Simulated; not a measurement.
# linear Fe chain: one bond drawn out

Wanted: the passage from contact to tunnelling in a linear Fe chain.

Method: DFT PBE, plane waves, PAW; relaxation of a chain's period, in the first sound run; inputs show where later runs differ.

## Step 1: The starting structure

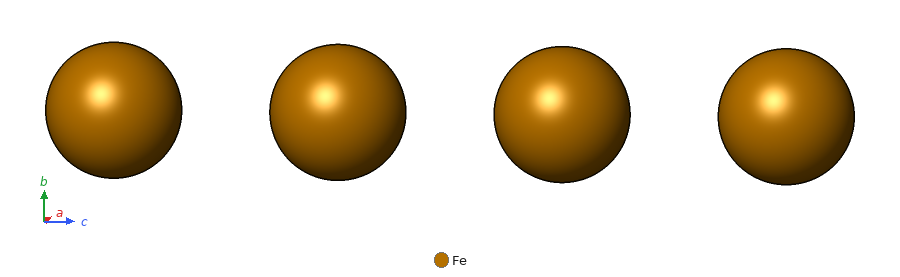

The cell as given, from the side, with the c axis across the page (iron orange). 1×1×3 cells are drawn. Some periodic images of atoms are drawn too.

The cell holds 1 atom: 1 Fe. Its edges and angles: a = 7.500 Å, b = 7.500 Å, c = 2.455 Å, α = 90.0°, β = 90.0°, γ = 90.0°. Vacuum lies along a and b. The structure's axis is c.

As a file:

```cif
data_structure
_symmetry_space_group_name_H-M 'P 1'
_symmetry_Int_Tables_number 1
_cell_length_a 7.5000
_cell_length_b 7.5000
_cell_length_c 2.4552
_cell_angle_alpha 90.000
_cell_angle_beta 90.000
_cell_angle_gamma 90.000
_cell_volume 138.10
loop_
_atom_site_label
_atom_site_type_symbol
_atom_site_fract_x
_atom_site_fract_y
_atom_site_fract_z
_atom_site_occupancy
Fe1 Fe 0.50000 0.50000 0.00000 1
```

## Step 2: Relaxation of atoms and period

Band widths follow the bond lengths, so the chain is relaxed first. The atoms and the third cell vector are free; the box across stays fixed as vacuum. Moments are seeded so that a magnetic state can form if it lies lower. A Fermi-Dirac smearing is set since the result may be a metal. The pressure printed is a third of the stress's trace over the whole box, vacuum included; only the stress along the axis is relaxed.

File input.yaml:

```yaml
crystal:
  lattice:
    - [7.5, 0.0, 0.0]
    - [0.0, 7.5, 0.0]
    - [0.0, 0.0, 2.4552]
  atoms:
    - { symbol: Fe, position: [0.5, 0.5, 0.0], spin: 3.0 }
magnetization:
  spin_polarized: true
kpoints:
  mp_grid: { grid: [1, 1, 33] }
scf:
  occupations: { method: fermi_dirac, width: 0.05 }
hamiltonian:
  xc: pbe
relax:
  cell: { fix: [a, b, alpha, beta, gamma] }
  max_steps: 60
```

Launch:

```sh
> dft run input.yaml --threads 4 --pin off --max-ram 8192MiB --backend cpu --events-out ev --progress --plain --runs-dir out
```

Numbers of over 12 decimals in the logs are rounded to 6 here.

Output:

```text
Engine: dft, aarch64-unknown-linux-gnu
Pseudopotentials: kind: paw
Pseudopotential: Fe, paw, valence charge 16, recommended cutoff 420 eV (normal), Fe.paw
Functional definition: PBE
  parameter kappa = 0.804
  parameter beta = 0.066725
  exchange = pbe_x(kappa = kappa, mu = beta*pi^2/3)
  correlation = pbe_c(beta = beta)
Crystal: 1 atoms, lattice volume = 138.105 Å³
Basis set: ecut = 420 eV, 2681 PW (Γ), exchange–correlation on 108×108×36 points (8 copies of the dense FFT grid, shifted against one another)
Bands: 14, of which v1, the nominal top of the filled ones, is band 8 counted from 1 (7 counted from 0)
Symmetry: 16 space group operations
Space group: P4/mmm (ITA 123), of the structure as read, at distance tolerance 5.2e-5 Å
Magnetic group: BNS 123.339 (UNI 999), of the structure as read, at distance tolerance 5.2e-5 Å
k-points: 17 of 33
Non-local potential: Fe, projectors of the file, l = 0: 3, l = 1: 2, l = 2: 3, l = 3: 1
PAW form: soft (Blöchl's): semilocal exchange-correlation on the pseudo side does not see the compensation charge
PAW one-centre angular grid: Fe, 590 points (default); XC on 64 Gauss nodes
Initial density: superposition of atomic densities (neutral atoms: chi_scale 0, normalization atom)
Starting moments: Σ|m| = 3 μB on 1 of 1 site
Initial wavefunctions: pseudopotential atomic-orbital guess
Functional: x = pbe(κ = 0.804, μ = 0.219515), c = pbe(β = 0.066725)
SCF iter   1: F=—  HF=-4476.457080 eV  |F-HF|=—  |Δ(HF+E_count)|=         —  Δρ=2.84e-2 (↑2.84e-2 ↓1.73e-2)  dr2=1.28e0  dr2_m=4.54e-1  M=3.444 μB ∫|m|=3.450 μB  β_m=0.30  ethr=3.10e-3  ⟨swp⟩=5.3  Hψ=2705  notcnv=0
Mixer restart at iter 1: flushing history
preconditioner: auto → LDOS  [metal: Δε(μ)=0.018 eV  Ē_g=5.760 eV  σ=0.050 eV  W_gap=0.09  n_scr=20 (ndim 8)  ℏωp=8.9 eV  f_vac=0.670  D(μ)=4.97/eV (n_scr^D=28)]
spin=Collinear: LDOS preconditioning applied to the charge; magnetization (m = ρ↑ − ρ↓) channel mixes plain (no charge-response kernel on spin).
SCF iter   2: F=—  HF=-4476.757394 eV  |F-HF|=—  |Δ(HF+E_count)|=   3.00e-1  Δρ=1.62e-2 (↑1.62e-2 ↓1.42e-2)  dr2=4.07e-1  dr2_m=2.33e-1  M=3.473 μB ∫|m|=3.481 μB  β_m=0.55  ethr=3.10e-3  ⟨swp⟩=2.6  Hψ=1076  notcnv=0  defer=6
SCF iter   3: F=—  HF=-4477.140730 eV  |F-HF|=—  |Δ(HF+E_count)|=   3.83e-1  Δρ=3.51e-3 (↑3.51e-3 ↓3.42e-3)  dr2=1.80e-2  dr2_m=9.13e-3  M=3.412 μB ∫|m|=3.432 μB  β_m=0.58  ethr=2.54e-3  ⟨swp⟩=3.1  Hψ=886  notcnv=0  defer=6
SCF iter   4: F=—  HF=-4477.184567 eV  |F-HF|=—  |Δ(HF+E_count)|=         —  Δρ=2.33e-3 (↑1.04e-3 ↓2.33e-3)  dr2=2.62e-3  dr2_m=2.05e-3  M=3.401 μB ∫|m|=3.425 μB  β_m=0.58  ethr=1.12e-4  ⟨swp⟩=3.0  Hψ=1066  notcnv=0  defer=6
Mixer restart at iter 4: flushing history
SCF iter   5: F=—  HF=-4477.191094 eV  |F-HF|=—  |Δ(HF+E_count)|=   6.53e-3  Δρ=1.54e-3 (↑4.80e-4 ↓1.54e-3)  dr2=7.45e-4  dr2_m=9.26e-4  M=3.396 μB ∫|m|=3.420 μB  β_m=0.79  ethr=1.64e-5  ⟨swp⟩=2.1  Hψ=819  notcnv=0  defer=6
SCF iter   6: F=—  HF=-4477.194586 eV  |F-HF|=—  |Δ(HF+E_count)|=   3.49e-3  Δρ=5.18e-4 (↑3.47e-4 ↓5.18e-4)  dr2=2.59e-4  dr2_m=9.40e-5  M=3.395 μB ∫|m|=3.418 μB  β_m=0.79  ethr=4.65e-6  ⟨swp⟩=2.1  Hψ=949  notcnv=0  defer=6
SCF iter   7: F=—  HF=-4477.194666 eV  |F-HF|=—  |Δ(HF+E_count)|=   8.01e-5  Δρ=3.05e-4 (↑1.60e-4 ↓3.05e-4)  dr2=9.61e-5  dr2_m=3.35e-5  M=3.395 μB ∫|m|=3.418 μB  β_m=0.90  ethr=1.62e-6  ⟨swp⟩=2.0  Hψ=911  notcnv=0  defer=6
SCF iter   8: F=—  HF=-4477.194678 eV  |F-HF|=—  |Δ(HF+E_count)|=   1.16e-5  Δρ=1.33e-4 (↑6.12e-5 ↓1.33e-4)  dr2=6.01e-6  dr2_m=9.58e-6  M=3.395 μB ∫|m|=3.418 μB  β_m=0.82  ethr=6.01e-7  ⟨swp⟩=2.0  Hψ=786  notcnv=0  defer=6
SCF iter   9: F=—  HF=-4477.194698 eV  |F-HF|=—  |Δ(HF+E_count)|=   1.97e-5  Δρ=9.26e-5 (↑1.59e-5 ↓9.26e-5)  dr2=1.94e-6  dr2_m=3.29e-6  M=3.395 μB ∫|m|=3.418 μB  β_m=0.91  ethr=3.76e-8  ⟨swp⟩=2.1  Hψ=845  notcnv=0  defer=6
SCF iter  10: F=—  HF=-4477.194706 eV  |F-HF|=—  |Δ(HF+E_count)|=   8.05e-6  Δρ=2.65e-5 (↑7.43e-6 ↓2.65e-5)  dr2=4.98e-7  dr2_m=2.01e-7  M=3.395 μB ∫|m|=3.418 μB  β_m=0.96  ethr=1.21e-8  ⟨swp⟩=2.0  Hψ=893  notcnv=0  defer=6
SCF iter  11: F=—  HF=-4477.194706 eV  |F-HF|=—  |Δ(HF+E_count)|=   5.81e-7  Δρ=3.88e-6 (↑2.05e-6 ↓3.88e-6)  dr2=7.30e-9  dr2_m=7.29e-9  M=3.395 μB ∫|m|=3.418 μB  β_m=0.97  ethr=3.11e-9  ⟨swp⟩=2.0  Hψ=770  notcnv=0  defer=6
SCF iter  12: F=-4477.194706 eV  HF=-4477.194706 eV  |F-HF|=8.02e-9  |Δ(HF+E_count)|=   2.81e-9  Δρ=1.85e-6 (↑1.79e-6 ↓1.85e-6)  dr2=9.93e-9  dr2_m=7.83e-10  M=3.395 μB ∫|m|=3.418 μB  ethr=4.57e-11  ⟨swp⟩=1.6  Hψ=1425  notcnv=0
SCF 1 converged in 12 iterations: F = -4477.194706 eV  dr2 = 9.93e-9
  greatest PAW one-centre occupation: 1.004 electrons in one spin orbital (limit 2), on the Fe atom at site 0 (counted from 0), in its partial waves of l = 1
relax step   1: F+E_penalty+E_count = -4477.19470630 eV  Δ(F+E_penalty+E_count) = +0.000e0 eV  max|allowed force component| = 0.000e0 eV/Å  Δτ_max = 0.0000 Å  P = -0.889 GPa  Ω = 138.105 Å³  fix = [a, b, alpha, beta, gamma]  reactions: a -0.180, b -0.180 GPa  (12 SCF iters, dr2 threshold 1.00e-7 eV, accepted)
Crystal: 1 atoms, lattice volume = 134.192 Å³
Basis set: ecut = 420 eV, 2615 PW (Γ), exchange–correlation on 108×108×36 points (8 copies of the dense FFT grid, shifted against one another)
Initial density: handed on by an earlier stage of this run
Starting moments: Σ|m| = 3 μB on 1 of 1 site; this step starts from the density that it was given
Initial wavefunctions: those handed on with the density
iter 1 solved again at ethr=3.14e-5 eV; its pass at ethr=3.10e-3 eV (dr2=5.02e-3 eV) is discarded
SCF iter   1: F=—  HF=-4477.242181 eV  |F-HF|=—  |Δ(HF+E_count)|=         —  Δρ=1.99e-3 (↑9.89e-4 ↓1.99e-3)  dr2=5.90e-3  dr2_m=7.88e-4  M=3.393 μB ∫|m|=3.413 μB  β_m=0.30  ethr=3.14e-5  ⟨swp⟩=2.2  Hψ=3172  notcnv=0
preconditioner: auto → LDOS  [metal: Δε(μ)=0.047 eV  Ē_g=5.840 eV  σ=0.050 eV  W_gap=0.23  n_scr=20 (ndim 8)  ℏωp=9.1 eV  f_vac=0.699  D(μ)=2.36/eV (n_scr^D=12)]
spin=Collinear: LDOS preconditioning applied to the charge; magnetization (m = ρ↑ − ρ↓) channel mixes plain (no charge-response kernel on spin).
SCF iter   2: F=—  HF=-4477.241359 eV  |F-HF|=—  |Δ(HF+E_count)|=   8.23e-4  Δρ=1.30e-3 (↑4.64e-4 ↓1.30e-3)  dr2=1.94e-3  dr2_m=4.04e-4  M=3.393 μB ∫|m|=3.412 μB  β_m=0.53  ethr=3.14e-5  ⟨swp⟩=2.0  Hψ=618  notcnv=0
SCF iter   3: F=—  HF=-4477.241576 eV  |F-HF|=—  |Δ(HF+E_count)|=   2.18e-4  Δρ=2.50e-4 (↑1.94e-4 ↓2.50e-4)  dr2=7.42e-5  dr2_m=3.32e-5  M=3.392 μB ∫|m|=3.411 μB  β_m=0.53  ethr=1.21e-5  ⟨swp⟩=2.2  Hψ=736  notcnv=0
[...]
SCF iter   3: F=—  HF=-4477.272490 eV  |F-HF|=—  |Δ(HF+E_count)|=   5.80e-3  Δρ=1.00e-3 (↑1.00e-3 ↓5.81e-4)  dr2=2.47e-4  dr2_m=6.39e-4  M=3.329 μB ∫|m|=3.346 μB  β_m=0.71  ethr=1.46e-5  ⟨swp⟩=2.2  Hψ=887  notcnv=0
SCF iter   4: F=—  HF=-4477.273074 eV  |F-HF|=—  |Δ(HF+E_count)|=   5.84e-4  Δρ=5.22e-4 (↑1.75e-4 ↓5.22e-4)  dr2=1.75e-4  dr2_m=1.14e-4  M=3.314 μB ∫|m|=3.331 μB  β_m=0.85  ethr=1.55e-6  ⟨swp⟩=2.1  Hψ=946  notcnv=0
SCF iter   5: F=—  HF=-4477.273131 eV  |F-HF|=—  |Δ(HF+E_count)|=   5.65e-5  Δρ=5.52e-5 (↑2.38e-5 ↓5.52e-5)  dr2=9.93e-7  dr2_m=1.55e-6  M=3.311 μB ∫|m|=3.328 μB  β_m=0.93  ethr=1.10e-6  ⟨swp⟩=2.8  Hψ=921  notcnv=0
SCF iter   6: F=—  HF=-4477.273135 eV  |F-HF|=—  |Δ(HF+E_count)|=   4.12e-6  Δρ=2.34e-5 (↑2.31e-5 ↓2.34e-5)  dr2=6.08e-7  dr2_m=4.07e-7  M=3.311 μB ∫|m|=3.328 μB  β_m=0.94  ethr=6.21e-9  ⟨swp⟩=2.4  Hψ=974  notcnv=0
SCF iter   7: F=—  HF=-4477.273135 eV  |F-HF|=—  |Δ(HF+E_count)|=   4.04e-7  Δρ=1.13e-5 (↑2.66e-6 ↓1.13e-5)  dr2=1.14e-7  dr2_m=3.42e-8  M=3.310 μB ∫|m|=3.328 μB  β_m=0.97  ethr=3.80e-9  ⟨swp⟩=2.9  Hψ=825  notcnv=0
SCF iter   8: F=—  HF=-4477.273135 eV  |F-HF|=—  |Δ(HF+E_count)|=   3.71e-8  Δρ=1.07e-6 (↑1.07e-6 ↓5.42e-7)  dr2=2.34e-9  dr2_m=4.10e-10  M=3.310 μB ∫|m|=3.328 μB  β_m=0.94  ethr=7.10e-10  ⟨swp⟩=3.0  Hψ=812  notcnv=0
SCF iter   9: F=-4477.273135 eV  HF=-4477.273135 eV  |F-HF|=2.91e-11  |Δ(HF+E_count)|=   1.01e-9  Δρ=6.67e-7 (↑1.54e-7 ↓6.67e-7)  dr2=1.91e-10  dr2_m=1.27e-10  M=3.310 μB ∫|m|=3.328 μB  ethr=1.46e-11  ⟨swp⟩=1.9  Hψ=1466  notcnv=0
SCF 3 converged in 9 iterations: F = -4477.273135 eV  dr2 = 1.91e-10
  greatest PAW one-centre occupation: 1.005 electrons in one spin orbital (limit 2), on the Fe atom at site 0 (counted from 0), in its partial waves of l = 1
relax step   3: F+E_penalty+E_count = -4477.27313533 eV  Δ(F+E_penalty+E_count) = -3.144e-2 eV  max|allowed force component| = 0.000e0 eV/Å  Δτ_max = 0.0000 Å  P = -0.107 GPa  Ω = 127.460 Å³  energy of the carried Pulay correction = +5.786e-4 eV  fix = [a, b, alpha, beta, gamma]  reactions: a -0.184, b -0.184 GPa  (9 SCF iters, dr2 threshold 1.00e-7 eV, accepted)
Basis set: ecut = 420 eV, 2511 PW (Γ), exchange–correlation on 108×108×32 points (8 copies of the dense FFT grid, shifted against one another)
Initial wavefunctions: pseudopotential atomic-orbital guess (no wavefunctions were taken with the density)
iter 1 solved again at ethr=1.02e-7 eV; its pass at ethr=3.10e-3 eV (dr2=1.64e-5 eV) is discarded
SCF iter   1: F=—  HF=-4477.272479 eV  |F-HF|=—  |Δ(HF+E_count)|=         —  Δρ=7.12e-5 (↑4.36e-5 ↓7.12e-5)  dr2=9.31e-6  dr2_m=4.98e-7  M=3.311 μB ∫|m|=3.329 μB  β_m=0.65  ethr=1.02e-7  ⟨swp⟩=3.1  Hψ=3971  notcnv=0
preconditioner: auto → LDOS  [metal: Δε(μ)=0.044 eV  Ē_g=6.062 eV  σ=0.050 eV  W_gap=0.21  n_scr=8 (ndim 8)  ℏωp=9.3 eV  f_vac=0.704  D(μ)=2.16/eV (n_scr^D=12)]
spin=Collinear: LDOS preconditioning applied to the charge; magnetization (m = ρ↑ − ρ↓) channel mixes plain (no charge-response kernel on spin).
SCF iter   2: F=—  HF=-4477.272480 eV  |F-HF|=—  |Δ(HF+E_count)|=   1.14e-6  Δρ=5.35e-5 (↑5.35e-5 ↓2.89e-5)  dr2=6.53e-6  dr2_m=2.31e-7  M=3.311 μB ∫|m|=3.328 μB  β_m=0.58  ethr=5.82e-8  ⟨swp⟩=2.0  Hψ=784  notcnv=0
SCF iter   3: F=—  HF=-4477.272479 eV  |F-HF|=—  |Δ(HF+E_count)|=   1.57e-6  Δρ=1.57e-5 (↑1.57e-5 ↓1.41e-5)  dr2=3.44e-7  dr2_m=1.58e-7  M=3.310 μB ∫|m|=3.328 μB  β_m=0.63  ethr=4.08e-8  ⟨swp⟩=2.0  Hψ=591  notcnv=0
SCF iter   4: F=—  HF=-4477.272479 eV  |F-HF|=—  |Δ(HF+E_count)|=   5.51e-8  Δρ=1.30e-5 (↑1.30e-5 ↓3.76e-6)  dr2=2.63e-7  dr2_m=4.36e-8  M=3.310 μB ∫|m|=3.328 μB  β_m=0.69  ethr=2.15e-9  ⟨swp⟩=2.1  Hψ=895  notcnv=0
SCF iter   5: F=—  HF=-4477.272479 eV  |F-HF|=—  |Δ(HF+E_count)|=   1.29e-8  Δρ=2.02e-6 (↑2.02e-6 ↓1.49e-6)  dr2=1.99e-9  dr2_m=2.99e-9  M=3.310 μB ∫|m|=3.328 μB  β_m=0.84  ethr=1.65e-9  ⟨swp⟩=2.0  Hψ=681  notcnv=0
SCF iter   6: F=—  HF=-4477.272479 eV  |F-HF|=—  |Δ(HF+E_count)|=   1.29e-8  Δρ=1.32e-6 (↑1.32e-6 ↓6.90e-7)  dr2=8.69e-10  dr2_m=8.61e-10  M=3.310 μB ∫|m|=3.328 μB  β_m=0.92  ethr=1.24e-11  ⟨swp⟩=2.9  Hψ=845  notcnv=0
SCF iter   7: F=—  HF=-4477.272479 eV  |F-HF|=—  |Δ(HF+E_count)|=   9.92e-9  Δρ=3.57e-7 (↑5.89e-8 ↓3.57e-7)  dr2=4.67e-11  dr2_m=4.13e-11  M=3.310 μB ∫|m|=3.328 μB  β_m=0.96  ethr=5.43e-12  ⟨swp⟩=2.6  Hψ=704  notcnv=0
SCF iter   8: F=—  HF=-4477.272479 eV  |F-HF|=—  |Δ(HF+E_count)|=  4.22e-10  Δρ=9.86e-8 (↑9.86e-8 ↓9.77e-8)  dr2=4.82e-12  dr2_m=9.09e-12  M=3.310 μB ∫|m|=3.328 μB  β_m=0.98  ethr=1.00e-12  ⟨swp⟩=2.7  Hψ=733  notcnv=0
SCF iter   9: F=-4477.272479 eV  HF=-4477.272479 eV  |F-HF|=4.00e-11  |Δ(HF+E_count)|=  9.09e-13  Δρ=2.99e-8 (↑2.31e-8 ↓2.99e-8)  dr2=1.81e-13  dr2_m=7.45e-13  M=3.310 μB ∫|m|=3.328 μB  ethr=1.00e-12  ⟨swp⟩=3.8  Hψ=1818  notcnv=0
SCF 4 converged in 9 iterations: F = -4477.272479 eV  dr2 = 1.81e-13
relax step   4: F+E_penalty+E_count = -4477.27247853 eV  Δ(F+E_penalty+E_count) = +6.568e-4 eV  max|allowed force component| = 0.000e0 eV/Å  Δτ_max = 0.0000 Å  P = -0.105 GPa  Ω = 127.460 Å³  fix = [a, b, alpha, beta, gamma]  reactions: a -0.182, b -0.182 GPa  stress off target by 5.00e-2 GPa on what of the cell is left free  SCF on the basis re-selected at this cell (its energy is not comparable with the rows above)  (9 SCF iters)
basis re-selected at this cell: Δ(F+E_penalty+E_count) = +6.568e-4 eV, ΔP = +0.002 GPa vs the last step (what re-selecting the basis moved, of the pressure what is left beyond the Pulay correction that the steps carried, after the strain that the cell walked since its last selection, with what the two solves' SCF thresholds leave and, on support functions, any second-order correction that the steps lacked; it is no measure of the basis error at this ecutwfc). The dense FFT grid was sized anew with the basis: this SCF ran on 54×54×16 points, the steps before it on 54×54×18, so part of this shift can come from that change (see relax.cell in the input reference). [rest of the remark cut]
SCF converged after 9 iterations
Magnetization: 3.3103 μB (9.6551 up, 6.3449 down)
Absolute magnetization: 3.3277 μB (∫|ρ↑−ρ↓|, with the PAW one-centre terms)
Spin contamination: 0.0208 ħ² per cell (⟨S²⟩ above its minimum at these occupations)
Per-site moments (μB) at R_I (Å): [(2.954997, 0.934704)]
Free energy (F): -4477.272479 eV
Harris-Foulkes:  -4477.272479 eV  (|F-HF|=4.00e-11)
Internal energy: -4477.254430 eV  (E = F + TS)
E sigma→0 (E₀):  -4477.263454 eV
Entropy (-TS):   -0.018048 eV (-18.048 meV/atom)
Fermi energy:    -1.857543 eV
--- Per-component energies (eV) ---
  E_band       = -539.028838
  E_kinetic    = 346.045517
  E_local      = -5727.297133  (includes V_loc(G=0)·N_el)
  E_nonlocal   = 229.297731
  E_hartree    = 2534.802610
  E_xc         = -112.884804
  E_vxc        = -144.895495  (∫ρ·V_xc dr)
  E_paw        = -1373.772042  (= ΣΔE_a)
  E_vpaw       = -311.785520  (= ΣTr[D̂ρ^β])
  E_aug_tail   = 0.000827  (compensation charges beyond the density's cutoff)
  E_ewald      = -373.447136
  E_smearing   = -0.018048  (= −TS)
  E_closure    = 0.000000  (closes the sum)
  Σ components = -4477.272479   (vs F -4477.272479, Δ=0.00e0)
--- Forces (eV/Å), atoms counted from 1 ---
  atom   1  Fe     0.00000000     0.00000000     0.00000000
  max |Σ_I F_I| component: 2.27e-28 eV/Å
--- Stress (GPa, compression-positive) ---
       -0.181882       0.000000       0.000000
        0.000000      -0.181882       0.000000
        0.000000       0.000000       0.049961
  P = ⅓ Tr σ = -0.1046 GPa (-1.046 kbar)
--- Relaxed structure (3 steps of the walk, 3 accepted, 1 SCFs on fresh bases) ---
  F+E_penalty+E_count = -4477.27247853 eV   max|allowed force component| = 0.000e0 eV/Å   (the final SCF, on the basis selected at the relaxed cell)
  cell:  # Å, volume = 127.4597 Å³
    - [7.5, 0.0, 0.0]
    - [0.0, 7.5, 0.0]
    - [0.0, 0.0, 2.265950]
  atoms:
    - { symbol: Fe, position: [0.5, 0.5, 0.0] }
```

Run time: 4.8 s. Hardware: 4 threads of Arm Neoverse V2, shared host; peak memory 0.4 GiB.

Step by step:

```
step  energy less that of the first step (eV)  largest force component (eV/Å)  pressure (GPa)  volume (Å³)
   1                                   0.0000                          0.0000           -0.89       138.10
   2                                  -0.0470                          0.0000           -0.62       134.19
   3                                  -0.0784                          0.0000           -0.11       127.46
  4*                                  -0.0778                          0.0000           -0.10       127.46
```

Relaxation steps marked * repeat the geometry before them on a plane-wave basis chosen anew for their cell, so energy and pressure can jump there.

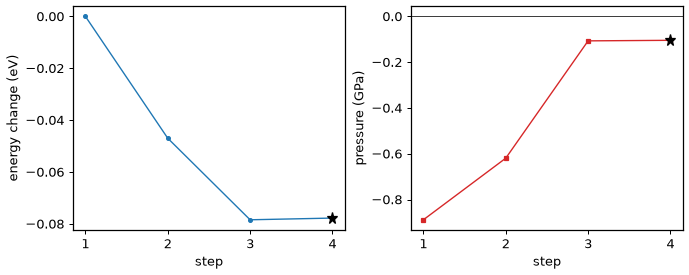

Energy and pressure along the relaxation. Stars mark steps on a basis chosen anew.

```
cell as run  before  after  change
      c (Å)   2.455  2.266  -7.7 %
```

Final coordinates:

```xyz
1
Lattice="7.5000 0.0000 0.0000 0.0000 7.5000 0.0000 0.0000 0.0000 2.2659" Properties=species:S:1:pos:R:3
Fe    3.7500    3.7500    0.0000
```

Numbers from this step:

```
energy at zero smearing    : -4477.2635 eV
total moment               : 3.310 μB
absolute moment            : 3.328 μB
cell length along the wire : 2.266 Å
```

Site moment by atom:

```
atom  site moment (μB)
 Fe1              2.95
```

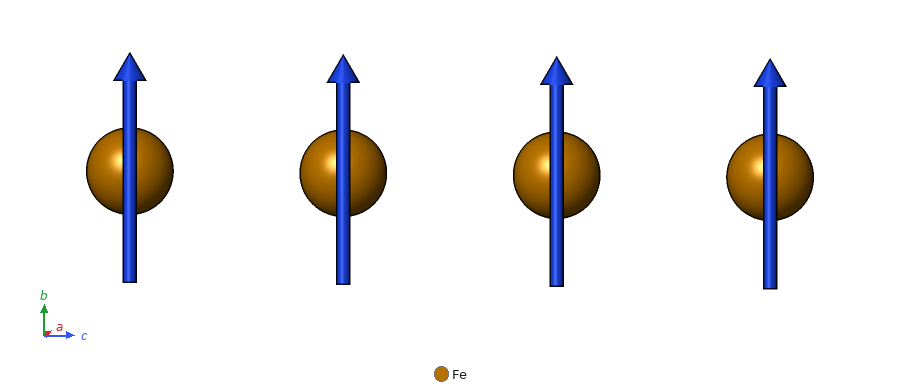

Site moment as arrows, the longest 2.95 μB. Up and down stand for the sign. Arrows give size and sign along the axis of quantisation, drawn up and down the page. 1×1×3 cells are drawn. Some periodic images of atoms are drawn too.

The cell's length comes to 2.266 Å with an absolute moment of 3.33 μB a cell.

(Continued in part 2 of 5.)

[Logs are printed without paths, hosts, clocks, repeated set-up lines and the standing remarks that a program may print on its own settings, such as how far it seeks lower states.]

[Hosts, paths, dates, database ids (printed as entryN), source tags and the programs' standing remarks are cut or masked in the printed files.]
